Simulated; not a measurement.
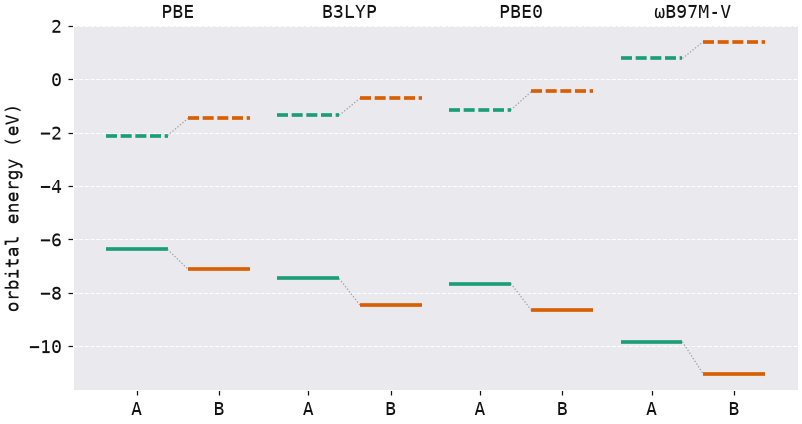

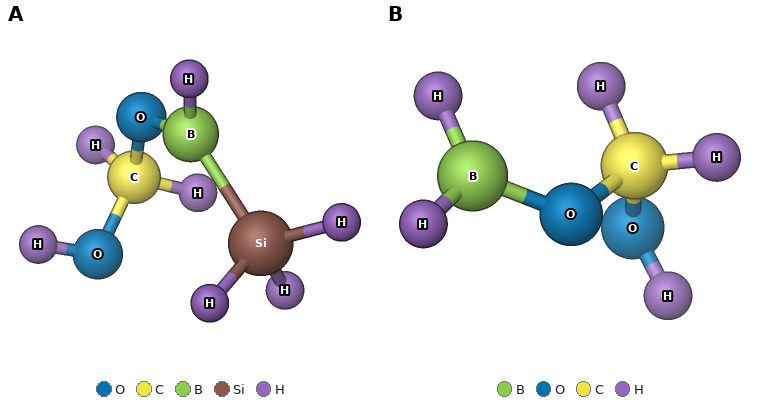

One change: A, CH₇BO₂Si (SMILES OCOB[SiH3]), becomes B, CH₅BO₂ (SMILES BOCO). SiH₃ on B is replaced by H. HOMO (solid) and LUMO (dashed) computed in def2-TZVPP at PBE0-D4/def2-TZVP geometries, both minima by their frequencies, gas phase. Empty levels above zero depend strongly on the basis.

> What does the change do to HOMO and LUMO?

PBE: the HOMO falls by 0.74 eV, the LUMO rises by 0.64 eV, and the separation goes from 4.27 to 5.66 eV. B3LYP: the HOMO falls by 0.99 eV, the LUMO rises by 0.63 eV, and the separation goes from 6.11 to 7.74 eV. PBE0: the HOMO falls by 1.00 eV, the LUMO rises by 0.70 eV, and the separation goes from 6.50 to 8.20 eV. ωB97M-V: the HOMO falls by 1.20 eV, the LUMO rises by 0.62 eV, and the separation goes from 10.62 to 12.44 eV.

> Do the functionals agree on the effect?

They agree on the direction for both levels; the HOMO shift lies between −1.20 and −0.74 eV and the LUMO shift between 0.62 and 0.70 eV, while the separations themselves differ by up to 6.8 eV between functionals.

Note: one conformer of each flexible molecule.
